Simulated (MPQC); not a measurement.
# [CH3]+ (SMILES [CH3+]): levels of theory compared

Aim: a comparison of 6 runs (HF/STO-3G, HF/6-31G**, HF/def2-SVP, PBE0/def2-SVP, SVWN5/aug-cc-pVDZ, MP2/def2-TZVP) of [CH3]+. 

Program for the calculation: MPQC 2.3.1.

5 further runs of the same task are left out: 2 that didn't finish, 3 set aside as unsound or not needed.

## Step 1: The molecule

[CH3]+ has 4 atoms, charge +1, and is taken as a singlet. SMILES: `[CH3+]`. Geometry: relaxed at GFN2-xTB.

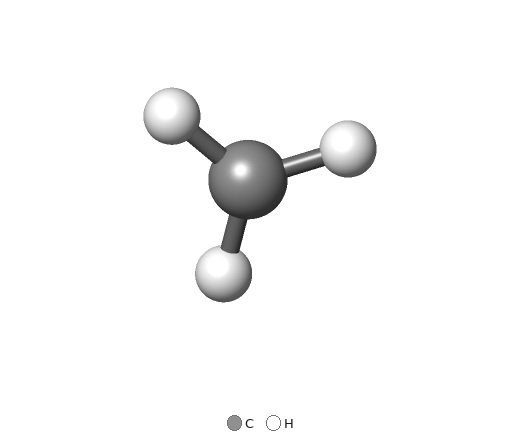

Viewed from a chosen angle; carbon grey, hydrogen white.

## Step 2: Energy and gradient at HF/STO-3G (run 1)

input.in reads:

```
% emacs should use -*- KeyVal -*- mode
molecule<Molecule>: (
    symmetry = c1
    unit = angstrom
    { atoms geometry } = {
        C  [ 0.000420    -0.000440    -0.000010 ]
        H  [ 0.271950     0.604130     0.882170 ]
        H  [ -1.001660     0.102540    -0.449280 ]
        H  [ 0.729290    -0.706230    -0.432890 ]
    }
)
basis<GaussianBasisSet>: (
    name = "STO-3G"
    molecule = $:molecule
    basisdir = "."
    puream = yes
)
mpqc: (
    checkpoint = no
    savestate = no
    restart = no
    do_energy = yes
    do_gradient = yes
    optimize = no
    mole<CLHF>: (
        molecule = $:molecule
        basis = $:basis
        total_charge = 1
        memory = 1000000000
        print_evals = yes
        print_npa = yes
        maxiter = 120
        value_accuracy = 1e-08
        guess_wavefunction<CLHF>: (
            molecule = $:molecule
            total_charge = 1
            memory = 1000000000
            value_accuracy = 1e-3
            basis<GaussianBasisSet>: (
                name = "STO-3G"
                molecule = $:molecule
            )
        )
    )
)
```

The basis set STO-3G is read from a file made from the Basis Set Exchange's data (not shown).

The run is started by

```console
$ mpqc input.in > input.out
```

The log of the run:

```text
MPQC: Massively Parallel Quantum Chemistry
[...]
      CLSCF::init: total charge = 1
[...]
      nbasis = 8
[...]
      iter     1 energy =  -38.7137456547 delta = 4.72598e-01
[...]
  LUMO is     5   A =  -0.238895
  total scf energy =  -38.7787628198
[...]
Value of the MolecularEnergy:  -38.7787628198
  Gradient of the MolecularEnergy:
      1    0.0001116264
      2   -0.0003470420
      3   -0.0002309353
      4   -0.0038045036
      5   -0.0078986459
      6   -0.0117183884
      7    0.0136013393
      8   -0.0012874748
      9    0.0061846757
     10   -0.0099084621
     11    0.0095331626
     12    0.0057646481
[...]
      symmetry = c1
[...]
```

It took 0.1 s on 1 thread of Arm Neoverse V2, shared host.

## Step 3: Energy and gradient at HF/6-31G(d,p) (spherical functions) (run 2)

mol.in reads:

```
molecule<Molecule>: (
    symmetry = c1
    unit = bohr
    { atoms geometry } = {
        C  [ 0.00079368 -0.00083148 -0.00001890 ]
        H  [ 0.51391102 1.14164024 1.66705970 ]
        H  [ -1.89286307 0.19377252 -0.84901615 ]
        H  [ 1.37815837 -1.33458128 -0.81804354 ]
    }
)
basis<GaussianBasisSet>: (
    name = "6-31G**"
    molecule = $:molecule
    basisdir = "."
    puream = yes
)
mpqc: (
    checkpoint = no
    savestate = no
    restart = no
    do_energy = yes
    do_gradient = yes
    optimize = no
    mole<CLHF>: (
        molecule = $:molecule
        basis = $:basis
        total_charge = 1
        memory = 1000000000
        print_evals = yes
        print_npa = yes
        maxiter = 120
        value_accuracy = 1e-08
        guess_wavefunction<CLHF>: (
            molecule = $:molecule
            total_charge = 1
            memory = 1000000000
            value_accuracy = 1e-3
            basis<GaussianBasisSet>: (
                name = "STO-2G"
                molecule = $:molecule
            )
        )
    )
)
```

The basis set 6-31G** is read from a file made from the Basis Set Exchange's data (not shown).

The run is started by

```console
$ mpqc mol.in > mol.out
```

The log of the run:

```text
MPQC: Massively Parallel Quantum Chemistry
[...]
      CLSCF::init: total charge = 1
[...]
      nbasis = 8
[...]
      iter     1 energy =  -37.5939240518 delta = 4.70567e-01
[...]
  LUMO is     5   A =  -0.277963
  total scf energy =  -39.2351845341
[...]
Value of the MolecularEnergy:  -39.2351845341
  Gradient of the MolecularEnergy:
      1    0.0001702208
      2   -0.0003354940
      3   -0.0001492547
      4    0.0038281010
      5    0.0090615955
      6    0.0130376139
      7   -0.0146098240
      8    0.0016060304
      9   -0.0064711042
     10    0.0106115022
     11   -0.0103321320
     12   -0.0064172550
[...]
      symmetry = c1
[...]
```

It took 0.18 s on 1 thread of Arm Neoverse V2, shared host.

Runs 3 to 4 aren't shown in full; the table further down has their settings and results.

## Step 4: Energy and gradient at SVWN5/aug-cc-pVDZ (run 5)

job.in reads:

```
molecule<Molecule>: (
    symmetry = c1
    unit = angstrom
    { atoms geometry } = {
        C  [ 0.000420    -0.000440    -0.000010 ]
        H  [ 0.271950     0.604130     0.882170 ]
        H  [ -1.001660     0.102540    -0.449280 ]
        H  [ 0.729290    -0.706230    -0.432890 ]
    }
)
basis<GaussianBasisSet>: (
    name = "aug-cc-pVDZ"
    molecule = $:molecule
    basisdir = "."
    puream = yes
)
mpqc: (
    checkpoint = no
    savestate = no
    restart = no
    do_energy = yes
    do_gradient = yes
    optimize = no
    mole<CLKS>: (
        molecule = $:molecule
        basis = $:basis
        total_charge = 1
        memory = 1000000000
        print_evals = yes
        print_npa = yes
        maxiter = 120
        value_accuracy = 1e-08
        functional<StdDenFunctional>: ( name = "SVWN5" )
        integrator<RadialAngularIntegrator>: ( grid = xfine )
        guess_wavefunction<CLHF>: (
            molecule = $:molecule
            total_charge = 1
            memory = 1000000000
            value_accuracy = 1e-3
            basis<GaussianBasisSet>: (
                name = "MINI (Huzinaga)"
                molecule = $:molecule
            )
        )
    )
)
```

The basis set aug-cc-pVDZ is read from a file made from the Basis Set Exchange's data (not shown).

The run is started by

```console
$ mpqc job.in > job.out
```

The log of the run:

```text
MPQC: Massively Parallel Quantum Chemistry
[...]
      CLSCF::init: total charge = 1
[...]
      nbasis = 8
[...]
      iter     1 energy =  -38.7425681029 delta = 4.66092e-01
[...]
  Integrated electron density error = -0.000425687917
  iter     1 energy =  -38.8404862869 delta = 8.10981e-02
  Integrated electron density error = -0.000205812201
  iter     2 energy =  -39.0275759547 delta = 8.95014e-02
[...]
  Integrated electron density error = -0.000000001086
  iter     9 energy =  -39.0587209937 delta = 3.03249e-07
  Integrated electron density error = -0.000000001102
  iter    10 energy =  -39.0587209937 delta = 5.75081e-08
  Integrated electron density error = -0.000000001102
  iter    11 energy =  -39.0587209937 delta = 1.84890e-08
[...]
  LUMO is     5   A =  -0.543494
  total scf energy =  -39.0587209937
[...]
  Integrated electron density error = 0.000000049645
  Total Gradient:
[...]
Value of the MolecularEnergy:  -39.0587209937
  Gradient of the MolecularEnergy:
      1    0.0000767822
      2   -0.0002644634
      3   -0.0001579474
      4   -0.0019691231
      5   -0.0039481092
      6   -0.0059142902
      7    0.0069357951
      8   -0.0006268370
      9    0.0031716235
     10   -0.0050434541
     11    0.0048394095
     12    0.0029006141
[...]
        symmetry = c1
[...]
```

It took 5.1 s on 1 thread of Arm Neoverse V2, shared host; peak memory 0.13 GiB.

## Step 5: Energy and gradient at MP2/def2-TZVP (run 6)

input.in reads:

```
% emacs should use -*- KeyVal -*- mode
molecule<Molecule>: (
    symmetry = c1
    unit = bohr
    { atoms geometry } = {
        C  [ 0.00079368  -0.00083148  -0.00001890 ]
        H  [ 0.51391102   1.14164024   1.66705970 ]
        H  [ -1.89286307   0.19377252  -0.84901615 ]
        H  [ 1.37815837  -1.33458128  -0.81804354 ]
    }
)
basis<GaussianBasisSet>: (
    name = "def2-TZVP"
    molecule = $:molecule
    basisdir = "."
    puream = yes
)
mpqc: (
    checkpoint = no
    savestate = no
    restart = no
    do_energy = yes
    do_gradient = yes
    optimize = no
    mole<MBPT2>: (
        molecule = $:molecule
        basis = $:basis
        memory = 1000000000
        method = mp
        nfzc = 1
        reference<CLHF>: (
            molecule = $:molecule
            basis = $:basis
            total_charge = 1
            memory = 1000000000
            print_evals = yes
            maxiter = 120
            value_accuracy = 1e-08
            guess_wavefunction<CLHF>: (
                molecule = $:molecule
                total_charge = 1
                memory = 1000000000
                value_accuracy = 1e-3
                basis<GaussianBasisSet>: (
                    name = "STO-3G"
                    molecule = $:molecule
                )
            )
        )
    )
)
```

The basis set def2-TZVP is read from a file made from the Basis Set Exchange's data (not shown).

The run is started by

```console
$ mpqc -o input.out input.in
```

The log of the run:

```text
MPQC: Massively Parallel Quantum Chemistry
[...]
      CLSCF::init: total charge = 1
[...]
      nbasis = 8
[...]
      iter     1 energy =  -38.7137456426 delta = 4.72598e-01
[...]
  LUMO is     5   A =  -0.282793
  total scf energy =  -39.2465732430
[...]
  MP2 correlation energy [au]:         -0.125149801633
  MP2 energy [au]:                    -39.371723044641
[...]
Value of the MolecularEnergy:  -39.3717230446
  Gradient of the MolecularEnergy:
      1    0.0001368725
      2   -0.0003030253
      3   -0.0001460169
      4    0.0022163080
      5    0.0054264199
      6    0.0077484758
      7   -0.0086023946
      8    0.0009796594
      9   -0.0037852516
     10    0.0062492141
     11   -0.0061030540
     12   -0.0038172073
[...]
        symmetry = c1
[...]
```

Run time: 2.8 s. Hardware: 1 thread of Arm Neoverse V2, shared host; peak memory 0.17 GiB.

## Step 6: All runs side by side

```csv
run,level,starting guess,integration grid,energy (Eh),HOMO energy (eV),LUMO energy (eV),HOMO–LUMO gap (eV),wall time
1,HF/STO-3G,STO-3G,–,-38.778763,-26.06,-6.50,19.55,0.1 s
2,HF/6-31G** (spherical functions),STO-2G,–,-39.235185,-25.69,-7.56,18.12,0.18 s
3,HF/def2-SVP,STO-2G,–,-39.201609,-25.74,-7.68,18.07,0.18 s
4,PBE0/def2-SVP,MINI (Huzinaga),xfine,-39.388195,-21.58,-12.94,8.64,5.7 s
5,SVWN5/aug-cc-pVDZ,MINI (Huzinaga),xfine,-39.058721,-19.80,-14.79,5.01,5.1 s
6,MP2/def2-TZVP,STO-3G,–,-39.371723,-25.68,-7.70,17.99,2.8 s
```

## Step 7: Results

| quantity | value |
| --- | --- |
| run 6: total energy | -39.37172 Eh |
| run 6: HOMO energy (Hartree–Fock orbitals) | -25.68 eV |
| run 6: LUMO energy (Hartree–Fock orbitals) | -7.70 eV |
| run 6: HOMO–LUMO gap (Hartree–Fock orbitals) | 17.99 eV |
| run 6: correlation energy (1 core orbital frozen) | -125.1 mEh |
| run 6: largest force on an atom | 0.500 eV/Å |

**Reading.** Over runs 1, 2, 3, 4, 5 the HOMO–LUMO gap runs from 5.01 eV (SVWN5/aug-cc-pVDZ) to 19.55 eV (HF/STO-3G). The two ends differ in method and basis. Totals of different functionals can't be ranked against each other. In run 1 the basis is minimal, so the values are rough. All runs together took 14 s, the longest 5.7 s.
